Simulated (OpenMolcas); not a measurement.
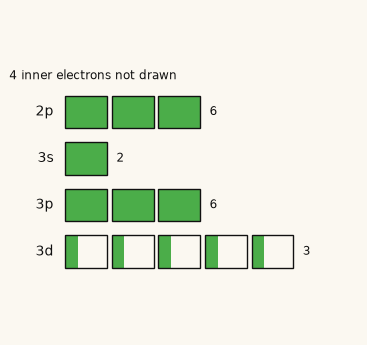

*The outer shells of the leading configuration of the lowest level: a box for each of the 2l + 1 orbitals, shaded by the share of the shell that is filled, with the electron count at the right.*

**Run report: Cr³⁺ complex, multiconfigurational calculation (part 1 of 2)**

- system: Cr³⁺ with 6 ligands (Cl; octahedron, 2.619 Å), embedded in Cs2NaYCl6 by model potentials and point charges, whose field is part of the energies.
- method: state-averaged CASSCF, active space 3 electrons in the shell 3d, basis ANO-RCC-VTZP on the metal and ANO-RCC-VDZP on the ligands, DKH2 scalar Hamiltonian, spin-orbit coupling by RASSI with atomic mean-field integrals (OpenMolcas)

## The input
```
&GATEWAY
Basis set
Cr.ANO-RCC-VTZP.
Cr1 0.0 0.0 0.0 Angstrom
End of basis
Basis set
Cl.ANO-RCC-VDZP.
L1 2.619000 0.000000 0.000000 Angstrom
L2 0.000000 2.619000 0.000000 Angstrom
L3 0.000000 0.000000 2.619000 Angstrom
End of basis
Basis set
Cs.EMB-AIMP.Al-Abdalla.0s.0s.ECP.Cs2NaYCl6.
PseudoCharge
* 4 symmetry-unique lattice sites within 7.6 angstrom
End of basis
Basis set
Na.EMB-AIMP.Al-Abdalla.0s.0s.ECP.Cs2NaYCl6.
PseudoCharge
* 3 symmetry-unique lattice sites within 7.6 angstrom
End of basis
Basis set
Cl.EMB-AIMP.Al-Abdalla.0s.0s.ECP.Cs2NaYCl6.
PseudoCharge
* 12 symmetry-unique lattice sites within 7.6 angstrom
End of basis
Basis set
Y.EMB-AIMP.Al-Abdalla.0s.0s.ECP.Cs2NaYCl6.
PseudoCharge
* 6 symmetry-unique lattice sites within 7.6 angstrom
End of basis
Symmetry
XYZ
AngMom=0.0 0.0 0.0
AMFI
RICD
XField
1564 Angstrom 0
* Evjen-weighted lattice charges
&SEWARD
&RASSCF
FileOrb=start.orb
Symmetry=1
Spin=4
nActEl=3 0 0
Inactive=30 33
Ras2=5 0
CIRoot=10 10 1
SDav=10
CIMx=300
Iter=150 100
PrWF=0.3
OrbListing=Nothing
MaxOrb=0
LevShft=1.0
>>> COPY $Project.JobIph JOB001
&RASSCF
FileOrb=start.orb
Symmetry=1
Spin=2
nActEl=3 0 0
Inactive=30 33
Ras2=5 0
CIRoot=40 40 1
SDav=40
CIMx=300
Iter=150 100
PrWF=0.3
OrbListing=Nothing
MaxOrb=0
LevShft=1.0
>>> COPY $Project.JobIph JOB002
&RASSI
NrOfJobIphs=2 10 40
1 2 3 4 5 6 7 8 9 10
1 2 3 4 5 6 7 8 9 10 11 12 13 14 15 16 17 18 19 20 21 22 23 24 25 26 27
28 29 30 31 32 33 34 35 36 37 38 39 40
IphNames
JOB001
JOB002
EJob
SpinOrbit
DIPRint=1.0
SOCoupling=1000.0
Subsets=2
Property=9
'ANGMOM' 1 'ANGMOM' 2 'ANGMOM' 3 'MLTPL  1' 1 'MLTPL  1' 2 'MLTPL  1' 3
'AMFI' 1 'AMFI' 2 'AMFI' 3
SOProperty=3
'ANGMOM' 1 'ANGMOM' 2 'ANGMOM' 3
```

The file start.orb holds starting orbitals from an earlier step. A driver script formed the levels outside the program, from RASSI's spin-orbit matrix and the active-space energies, averaged over the components of each term or state.

Hardware: 1 thread of Arm Neoverse V2, 24 GiB of memory available, shared host.

Command:
```bash
OMP_NUM_THREADS=1 MOLCAS_MEM=2457 MOLCAS_PROJECT=a pymolcas a.inp > a.log  # once for each step of the input, in one work folder
```

## The program's output (extracts)
```
--- SEWARD ---
Basis set label: CR.ANO-RCC...6S5P3D2F1G.

      Electronic valence basis set:
      ------------------
      Associated Effective Charge  24.000000 au
      Associated Actual Charge     24.000000 au
      Nuclear Model: Point charge

      Shell  nPrim  nBasis  Cartesian Spherical Contaminant
         s      21       6        X
         p      15       5        X
         d      10       3                 X
         f       6       2                 X
         g       4       1                 X
                  Relativistic Douglas-Kroll-Hess integrals:
                    - DKH order of Hamiltonian: 2
                    - DKH order of Properties : 0
                  Atomic mean-field integrals
--- RASSCF ---
Wave function specifications:
      -----------------------------

      Number of closed shell electrons         126
      Number of electrons in active shells       3
      Max number of holes in RAS1 space          0
      Max nr of electrons in RAS3 space          0
      Number of inactive orbitals               63
      Number of active orbitals                  5
      Number of secondary orbitals              99
      Spin quantum number                      1.5
      State symmetry                             1
Orbital specifications:
      -----------------------

      Symmetry species                           1   2
                                                ag  au
      Frozen orbitals                            0   0
      Inactive orbitals                         30  33
      Active orbitals                            5   0
      RAS1 orbitals                              0   0
      RAS2 orbitals                              5   0
      RAS3 orbitals                              0   0
      Secondary orbitals                        49  50
      Deleted orbitals                           0   0
      Number of basis functions                 84  83
      Number of CSFs                            10
      Number of root(s) required                10
      Iter CI   SX   CI       RASSCF       Energy    max ROT     max BLB   max BLB  Level Ln srch  Step   QN
          iter iter root      energy       change     param      element    value   shift minimum  type update
 Nr of preliminary CI iterations:   1
      Total energies have been shifted. Add                -3000.00 au
        1   1   12    0  -815.44663386    0.00E+00  -1.11E-01*   5  45 2 -3.30E-01*  1.31   0.00    SX    NO
        2   1   13    0  -815.94783285   -5.01E-01* -5.73E-02   11  34 2  1.46E-01*  1.01   0.00    SX    NO
        3   1   12    0  -816.09297015   -1.45E-01* -4.27E-02   11  34 2  7.73E-02*  0.86   0.00    SX    NO
        4   1   12    0  -816.13449558   -4.15E-02*  2.63E-02   30  33 1  3.80E-02*  0.79   0.00    SX    NO
        5   1   12    0  -816.14703323   -1.25E-02*  2.62E-02   30  33 1  2.27E-02*  0.76   2.14    LS   YES
        6   1   12    0  -816.15207388   -5.04E-03*  8.45E-03   13  35 2  7.08E-03*  0.72   1.14    QN   YES
        7   1   11    0  -816.15345201   -1.38E-03*  4.89E-03    4  44 2 -5.68E-03*  0.72   1.60    LS   YES
        8   1   11    0  -816.15367524   -2.23E-04* -1.94E-03    5  45 2 -7.79E-03*  0.73   1.03    QN   YES
        9   1   10    0  -816.15387758   -2.02E-04* -2.04E-03   30  82 1  1.51E-03*  0.73   1.53    QN   YES
       10   1   10    0  -816.15394796   -7.04E-05* -1.19E-03    4  44 2  1.24E-03*  0.73   1.23    QN   YES
       11   1    9    0  -816.15395992   -1.20E-05* -6.23E-04    4  44 2  7.25E-04*  0.73   1.53    LS   YES
       12   1    9    0  -816.15396153   -1.61E-06*  2.24E-04    4  34 2 -5.03E-04*  0.73   1.00    QN   YES
       13   1    8    0  -816.15396368   -2.16E-06*  1.41E-04   21  32 1  1.47E-04*  0.73   1.63    LS   YES
       14   1    8    0  -816.15396405   -3.67E-07*  7.58E-05    6  46 2 -3.47E-04*  0.73   0.99    QN   YES
       15   1    7    0  -816.15396424   -1.89E-07*  4.66E-05    3  42 1 -8.72E-05   0.73   1.61    LS   YES
       16   1    7    0  -816.15396427   -3.14E-08*  3.81E-05    4  44 2  7.60E-05   0.73   1.02    QN   YES
       17   1    6    0  -816.15396429   -2.43E-08*  1.26E-05    4  44 2  2.19E-05   0.73   1.35    QN   YES
       18   1    5    0  -816.15396430   -3.97E-09  -5.48E-06    8  36 1  9.88E-06   0.73   1.25    QN   YES
      Convergence after 18 iterations
       19   1    5    0  -816.15396430   -4.81E-10  -5.48E-06    8  36 1  3.93E-06   0.73   1.25    QN   YES
      Natural orbitals and occupation numbers for root  1
      sym 1:   1.000000   1.000000  -0.000000   1.000000   0.000000
      Natural orbitals and occupation numbers for root  2
      sym 1:   0.000038   0.999962   0.000038   1.000000   0.999962
      Natural orbitals and occupation numbers for root  3
      sym 1:   1.000000   0.999838   0.999838   0.000162   0.000162
::    RASSCF root number  1 Total energy:  -3816.21602508
::    RASSCF root number  2 Total energy:  -3816.18252585
::    RASSCF root number  3 Total energy:  -3816.18252585
::    RASSCF root number  4 Total energy:  -3816.18252585
::    RASSCF root number  5 Total energy:  -3816.15873975
::    RASSCF root number  6 Total energy:  -3816.15873975
::    RASSCF root number  7 Total energy:  -3816.15873975
::    RASSCF root number  8 Total energy:  -3816.09994038
::    RASSCF root number  9 Total energy:  -3816.09994038
::    RASSCF root number 10 Total energy:  -3816.09994038
--- RASSCF ---
Wave function specifications:
      -----------------------------

      Number of closed shell electrons         126
      Number of electrons in active shells       3
      Max number of holes in RAS1 space          0
      Max nr of electrons in RAS3 space          0
      Number of inactive orbitals               63
      Number of active orbitals                  5
      Number of secondary orbitals              99
      Spin quantum number                      0.5
      State symmetry                             1
Orbital specifications:
      -----------------------

      Symmetry species                           1   2
                                                ag  au
      Frozen orbitals                            0   0
      Inactive orbitals                         30  33
      Active orbitals                            5   0
      RAS1 orbitals                              0   0
      RAS2 orbitals                              5   0
      RAS3 orbitals                              0   0
      Secondary orbitals                        49  50
      Deleted orbitals                           0   0
      Number of basis functions                 84  83
      Number of CSFs                            40
      Number of root(s) required                40
      Iter CI   SX   CI       RASSCF       Energy    max ROT     max BLB   max BLB  Level Ln srch  Step   QN
          iter iter root      energy       change     param      element    value   shift minimum  type update
 Nr of preliminary CI iterations:   1
      Total energies have been shifted. Add                -3000.00 au
        1   1   11    0  -816.04870050    0.00E+00  -1.33E-02   31  37 1 -1.37E-02*  0.74   0.00    SX    NO
        2   1   10    0  -816.05003934   -1.34E-03*  5.55E-03   23  35 1 -8.32E-03*  0.75   0.00    SX    NO
        3   1   10    0  -816.05042795   -3.89E-04* -3.40E-03   23  35 1 -5.08E-03*  0.75   0.00    SX    NO
        4   1   10    0  -816.05057516   -1.47E-04* -2.51E-03   23  35 1 -3.74E-03*  0.75   0.00    SX    NO
        5   1    9    0  -816.05063773   -6.26E-05* -3.70E-03   23  35 1 -2.52E-03*  0.75   2.50    LS   YES
        6   1    9    0  -816.05068385   -4.61E-05* -1.50E-03   21  46 2  1.10E-03*  0.75   1.33    QN   YES
        7   1    8    0  -816.05069053   -6.68E-06*  4.78E-04   22  36 1 -5.29E-04*  0.75   1.18    QN   YES
        8   1    8    0  -816.05069185   -1.31E-06*  2.37E-04   22  36 1 -2.96E-04*  0.75   1.56    QN   YES
        9   1    7    0  -816.05069227   -4.28E-07*  8.12E-05   25  31 1  7.19E-05   0.75   1.15    QN   YES
       10   1    6    0  -816.05069231   -3.78E-08*  6.19E-05   25  31 1  3.71E-05   0.75   2.25    QN   YES
       11   1    6    0  -816.05069233   -1.39E-08*  1.93E-05   26  35 2  1.27E-05   0.75   1.31    QN   YES
       12   1    5    0  -816.05069233   -2.76E-09   1.10E-05   22  36 1  1.28E-05   0.75   1.31    QN   YES
      Convergence after 12 iterations
       13   1    5    0  -816.05069233   -7.45E-10   1.10E-05   22  36 1  7.90E-06   0.75   1.31    QN   YES
      Natural orbitals and occupation numbers for root  1
      sym 1:   0.930180   1.008512   0.035468   0.955076   0.070764
      Natural orbitals and occupation numbers for root  2
      sym 1:   0.998998   0.920667   0.070764   0.974103   0.035468
      Natural orbitals and occupation numbers for root  3
      sym 1:   0.962012   0.916460   0.055748   0.981728   0.084052
::    RASSCF root number  1 Total energy:  -3816.12837018
::    RASSCF root number  2 Total energy:  -3816.12837018
::    RASSCF root number  3 Total energy:  -3816.12446204
::    RASSCF root number  4 Total energy:  -3816.12446204
::    RASSCF root number  5 Total energy:  -3816.12446204
::    RASSCF root number  6 Total energy:  -3816.10727179
::    RASSCF root number  7 Total energy:  -3816.10626490
::    RASSCF root number  8 Total energy:  -3816.10626490
::    RASSCF root number  9 Total energy:  -3816.10626490
::    RASSCF root number 10 Total energy:  -3816.09351991
::    RASSCF root number 11 Total energy:  -3816.09351991
::    RASSCF root number 12 Total energy:  -3816.09351991
::    RASSCF root number 13 Total energy:  -3816.09011945
::    RASSCF root number 14 Total energy:  -3816.09011945
::    RASSCF root number 15 Total energy:  -3816.09011945
::    RASSCF root number 16 Total energy:  -3816.07956138
::    RASSCF root number 17 Total energy:  -3816.07956138
::    RASSCF root number 18 Total energy:  -3816.07329828
::    RASSCF root number 19 Total energy:  -3816.07329828
::    RASSCF root number 20 Total energy:  -3816.07329828
::    RASSCF root number 21 Total energy:  -3816.05964844
::    RASSCF root number 22 Total energy:  -3816.05964844
::    RASSCF root number 23 Total energy:  -3816.05964844
::    RASSCF root number 24 Total energy:  -3816.05874754
::    RASSCF root number 25 Total energy:  -3816.05874754
::    RASSCF root number 26 Total energy:  -3816.05874754
::    RASSCF root number 27 Total energy:  -3816.03316093
::    RASSCF root number 28 Total energy:  -3816.03316093
::    RASSCF root number 29 Total energy:  -3816.01550917
::    RASSCF root number 30 Total energy:  -3816.01218216
```

(Continued in part 2.) Outcome of the run: converged.

Cost: the OpenMolcas run behind this (15 atoms in its input) took 37 s (wall time) on one thread of Arm Neoverse V2. The machine was shared, so the time is rough.
